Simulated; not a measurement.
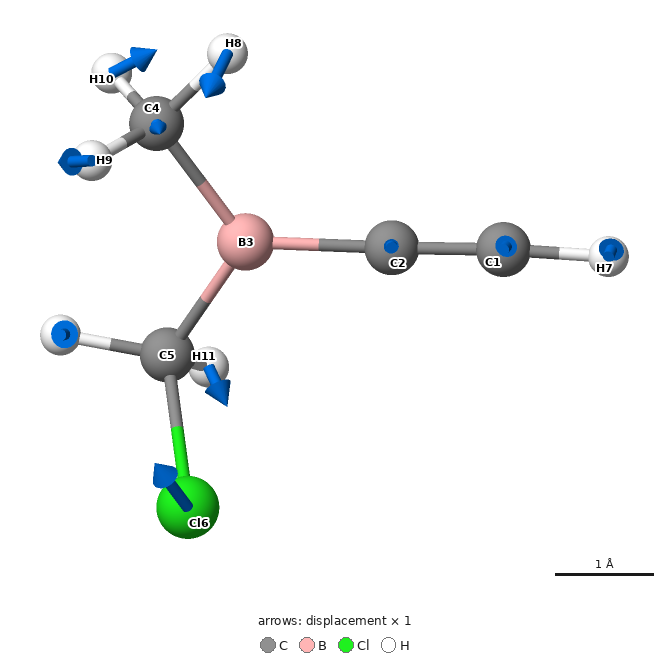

A relaxation of C₄H₆BCl (coarse preliminary run). The starting structure is drawn; blue arrows show the displacements, at their true length. The two geometries are superimposed by the best rigid fit.

A ball-and-stick model, seen at a tilt.

The start comes from a force field.

Level of theory: RKS PBE-D4/def2-SVP. Settings: force threshold 0.03 eV/Å; at most 200 steps.

Question: What happened in the run?

Answer: The largest move after the best rigid fit is that of an H atom, 0.77 Å. Largest moves by element: H 0.77 Å, Cl 0.76 Å, C 0.27 Å, B 0.05 Å. Near-neighbour distances that change, for instance: C–C 1.155 → 1.231 Å, C–H 1.058 → 1.116 Å, B–C 1.631 → 1.573 Å, C–Cl 1.805 → 1.833 Å. Among the angles between lasting bonds that change: B–C–Cl 109.8° → 93.5°, H–C–H 116.5° → 106.9°, B–C–H 108.9° → 117.9°. Among other motions, groups turn about B–C by about 35°, B–C by about 30°. After 17 accepted moves (18 points after the start) the energy has fallen by 61.5 kJ/mol. The largest force component goes from 9 to 0.012 eV/Å. The line search rejected the trial step at point 9 of the run, counted from 0. Cost: 26 s on 4 threads of Arm Neoverse V1 (shared host).
